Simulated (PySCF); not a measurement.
```xyz
5

F    -1.1524   -0.7160    0.6423
Si   -0.4665   -0.1328   -0.6779
F     0.9843   -0.7146   -0.3178
H    -0.3317    1.2977   -0.7778
H    -0.9775   -0.9313   -1.8013
```

Geometry: GFN2-xTB, MD frame at 250 fs, 300 K.

Theory: PBE0/pcSseg-1, SCF density, gas phase, non-relativistic in PySCF 2.14.0.

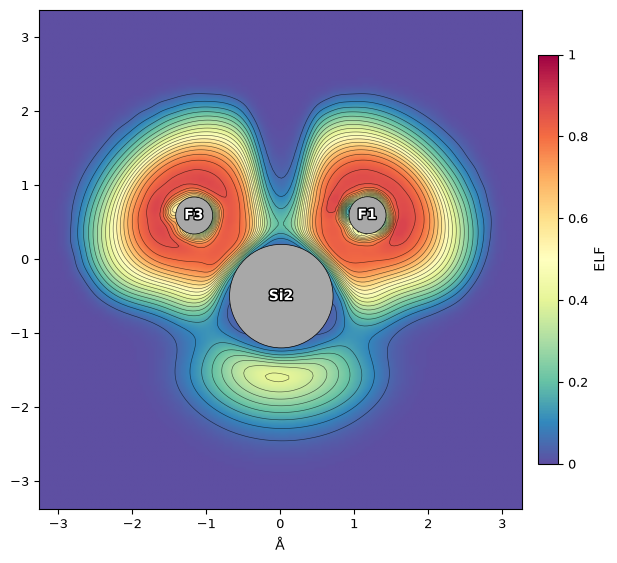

F2H2Si (SMILES F[SiH2]F). ELF on the plane of atoms F1, Si2 and F3. Grey discs cover the atomic cores.

Q: Interpret the plot.

A:
- Atoms in the plane: F and Si.
- Si–F (1.60 Å): the ELF peaks at about 0.85 in the valence shell of F, 0.6 Å from its nucleus, and is about 0.50 at the midpoint.
- The ELF also peaks beside F1 and F3, away from the bonds: lone-pair regions.

Timing: the PBE0/pcSseg-1 NMR shielding run behind this (5 atoms in its input) took 4 s on one thread of AMD EPYC 7R43, with a peak memory of 0.31 GiB. The host was shared with other jobs.
